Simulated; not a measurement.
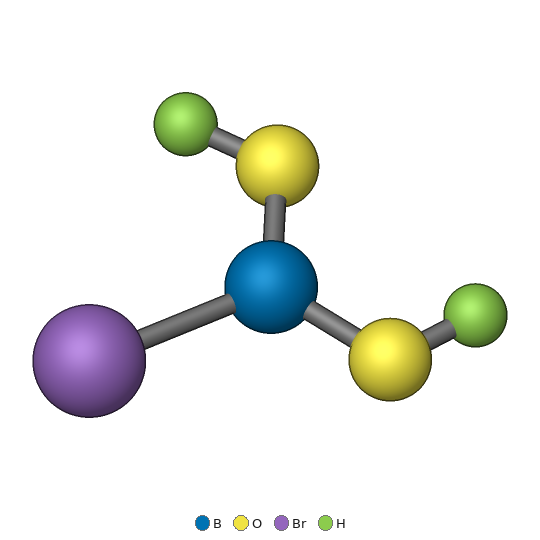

The geometry was computed by an optimisation with PBE0-D4/def2-TZVP. Level of theory: RKS PBE0-D4/def2-TZVP.

Predict the main results.

The species is BBrH2O2.
- dipole moment: 2.04 D
- harmonic zero-point energy: 91.8 kJ/mol

Timing: the PBE0-D4/def2-TZVP vibrational analysis behind this (6 atoms in its input) took 28 s of wall time on 8 threads of Arm Neoverse V1. The host was shared with other jobs. The program was a development build.
